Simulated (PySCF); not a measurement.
**C4H12GeO4: NMR shielding calculation**

System: C4H12GeO4.
Method: GIAO PBE0/pcSseg-1 NMR shielding, non-relativistic, IEF-PCM acetone (PySCF 2.14.0).

The geometry comes from this level: PBE0-D3(BJ)/def2-SVP. It belongs to a series of runs on one base structure; here: solvent acetone. Figures and captions count atoms from 1; the log counts them from 0 in places.

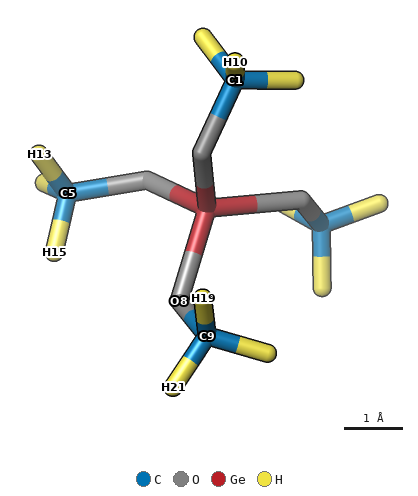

The input geometry (stick view, seen at a tilt; atoms are numbered from 1 in the order of the input). Sticks mark near contacts. Bond lengths as drawn: C–H 1.10 Å, C–O 1.41 Å and Ge–O 1.75 Å.

The input
```
{"job": {"kind": "nmr", "xc": "PBE0", "basis": "pcSseg-1", "solvent": "acetone", "pop": true}, "charge": 0, "multiplicity": 1}
C     -1.621965     0.448320     2.194593
O     -0.754530    -0.435550     1.525330
Ge    -0.010612    -0.007343    -0.003480
O     -1.062617    -0.081315    -1.403476
C     -1.463562    -1.312501    -1.956668
O      0.513701     1.659000     0.144691
C      0.911266     2.402018    -0.983234
O      1.268497    -1.174129    -0.277100
C      2.161968    -1.532367     0.749686
H     -1.787598     0.059429     3.210987
H     -2.602938     0.519554     1.691629
H     -1.199587     1.464358     2.273597
H     -2.215278    -1.818857    -1.325362
H     -1.920175    -1.113035    -2.938045
H     -0.612311    -1.999399    -2.099976
H      1.001998     3.456985    -0.682725
H      0.177330     2.334603    -1.804177
H      1.892176     2.070039    -1.368158
H      1.637624    -1.780997     1.688097
H      2.887134    -0.726101     0.961261
H      2.724682    -2.418949     0.419706
```

The first line tells a small driver script what to run in PySCF; the rest is the geometry in Å.

Launch command:
```bash
OMP_NUM_THREADS=1 python <driver script> task.json out
```

The program's output
```
coarse grid: 78520 points
cycle   1  E = -2536.2716131601  dE =  3.477e-01  |g| = 1.484e+00  |ddm| = 4.132e+00
cycle   2  E = -2535.9172948973  dE =  3.543e-01  |g| = 2.078e+00  |ddm| = 2.107e+00
cycle   3  E = -2536.5565479342  dE = -6.393e-01  |g| = 1.273e-01  |ddm| = 1.387e+00
cycle   4  E = -2536.5590856688  dE = -2.538e-03  |g| = 4.648e-02  |ddm| = 7.900e-02
cycle   5  E = -2536.5593381640  dE = -2.525e-04  |g| = 8.771e-03  |ddm| = 2.633e-02
cycle   6  E = -2536.5593496033  dE = -1.144e-05  |g| = 8.797e-04  |ddm| = 6.720e-03
cycle   7  E = -2536.5593497364  dE = -1.331e-07  |g| = 3.150e-04  |ddm| = 9.717e-04
final grid: 167168 points
cycle   8  E = -2536.5593673586  dE = -6.114e-08  |g| = 3.784e-04  |ddm| = 1.298e-03
cycle   9  E = -2536.5593673325  dE =  2.615e-08  |g| = 5.423e-04  |ddm| = 6.124e-04
cycle  10  E = -2536.5593673864  dE = -5.391e-08  |g| = 6.666e-05  |ddm| = 3.560e-04
cycle  11  E = -2536.5593673872  dE = -7.985e-10  |g| = 1.135e-05  |ddm| = 4.685e-05
```

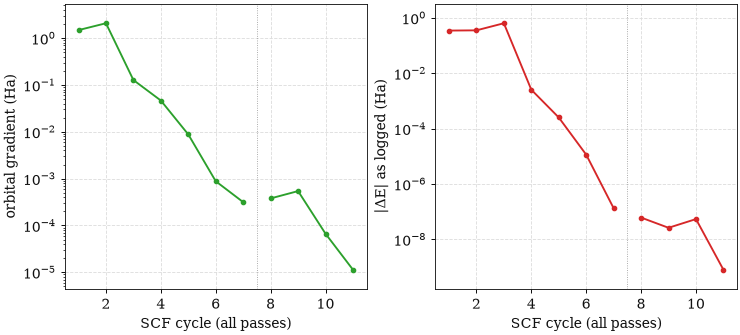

Convergence of the self-consistent field: orbital gradient and size of the energy change against the SCF cycle. The dotted line marks the change from a coarse to the final integration grid. The first 7 cycles use a coarse grid, the final grid takes over at cycle 8, and the field converges after 11 cycles in all.

```
converged SCF energy = -2536.5593673872

GIAO shielding tensors (ppm)
atom      isotropic    diamagn.    paramagn.     s11        s22        s33       span
  0 C      130.018     242.579    -112.561    101.645    103.013    185.396     83.751
  1 O      318.088     406.139     -88.051    266.978    315.836    371.450    104.472
  2 Ge    1376.287    2763.399   -1387.112   1359.765   1362.006   1407.090     47.324
  3 O      317.783     406.167     -88.384    265.073    317.759    370.517    105.444
  4 C      130.012     242.614    -112.603    101.476    103.099    185.460     83.984
  5 O      318.378     406.178     -87.800    266.793    317.516    370.825    104.032
  6 C      130.038     242.651    -112.613    101.659    103.067    185.387     83.727
  7 O      318.127     406.141     -88.013    266.063    317.628    370.692    104.630
  8 C      130.105     242.677    -112.573    101.625    103.239    185.450     83.825
  9 H       27.486      27.722      -0.236     22.959     24.540     34.960     12.001
 10 H       27.476      29.163      -1.687     22.716     24.815     34.896     12.179
 11 H       27.462      29.746      -2.283     21.920     25.988     34.479     12.559
 12 H       27.469      29.143      -1.674     22.684     24.837     34.884     12.200
 13 H       27.484      27.719      -0.235     22.962     24.527     34.962     12.000
 14 H       27.464      29.730      -2.266     21.910     25.991     34.490     12.581
 15 H       27.485      27.741      -0.256     22.964     24.534     34.958     11.995
 16 H       27.463      29.739      -2.275     21.927     25.967     34.496     12.569
 17 H       27.473      29.225      -1.753     22.693     24.838     34.887     12.194
 18 H       27.468      29.755      -2.286     21.933     25.984     34.488     12.555
 19 H       27.470      29.216      -1.745     22.672     24.861     34.878     12.205
 20 H       27.488      27.738      -0.249     22.962     24.534     34.968     12.006
```

Key numbers

| quantity | value |
| --- | --- |
| outcome | converged |
| total energy | −2536.559367 hartree |
| HOMO | −8.14 eV |
| LUMO | 0.25 eV |
| dipole moment | 0.06 D |
| isotropic shielding, C | 130.0 to 130.1 ppm |
| isotropic shielding, O | 317.8 to 318.4 ppm |
| isotropic shielding, Ge | 1376.3 ppm |
| isotropic shielding, H | 27.5 ppm |
| hardware | 1 CPU thread, shared host |
| wall time | 2.3 min |
| peak memory | 1.2 GiB |

Notes

Spin–orbit coupling is left out, which matters for the heavy atoms.

Hardware: one thread of Intel Xeon at 2.5 GHz. The machine was shared with other jobs.
